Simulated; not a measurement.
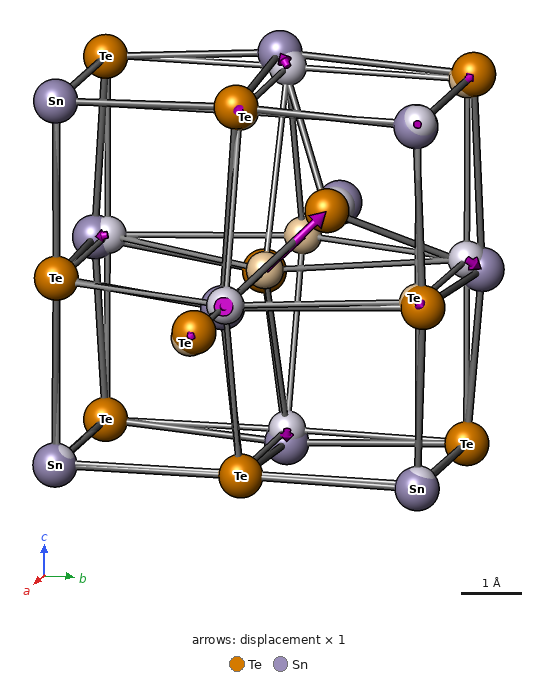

This is a relaxation of a defect cell of composition Te$_{33}$Sn$_{32}$. The starting structure is drawn faded, the final one solid; purple arrows show the displacements, at their true length.

The picture is a ball-and-stick view of the atoms within 5.0 Å of the atom that moves most (axes of the cell of the calculation (origin shifted)), seen slightly off an axis.

The atoms of the start lie slightly off their symmetric places, so part of the fall in energy undoes that.

Theory: DFT, PBEsol, PAW, plane waves. Settings: plane-wave cutoff 420 eV; k-point mesh 1 × 1 × 1; mesh shifted by (0.25, 0.25, 0.25); no spin polarisation; atoms relaxed in a fixed cell; force threshold 0.03 eV/Å; at most 80 steps.

Q: Atoms of which element are displaced furthest, and by how much?

A: Tellurium: up to 1.45 Å, against 0.75 Å for tin.

Q: What did the optimiser do to the structure, and how much energy did it gain?

A: The energy falls by 7.234 eV per cell of the calculation in 13 geometry steps. The largest force component goes from 13 to 0.014 eV/Å. A Te atom moves most: 1.45 Å along [−1 2 2]. By element the largest moves are Te 1.45 Å, Sn 0.75 Å. The lattice vectors keep their values. Among the contacts that change: Te–Te 4.681 → 3.373 Å, Te–Te 3.520 → 4.751 Å, Te–Te 3.563 → 4.745 Å, Sn–Te 3.477 → 4.570 Å. Among the angles between lasting bonds that change: Te–Te–Sn 179.5° → 90.8°, Te–Te–Sn 179.8° → 110.8°, Te–Sn–Te 179.2° → 136.4°.

The PBEsol relaxation behind this (65 atoms in its input) took 39 s on one NVIDIA H100 GPU, with 4 threads of AMD EPYC 7R13. The command was `dft run in.yaml --threads 4 --pin off --max-ram 42750MiB --runs-dir r --events-out ev --progress --plain --backend cuda --devices 0, --max-vram 37GiB`. The host was shared, and the program was a development build.
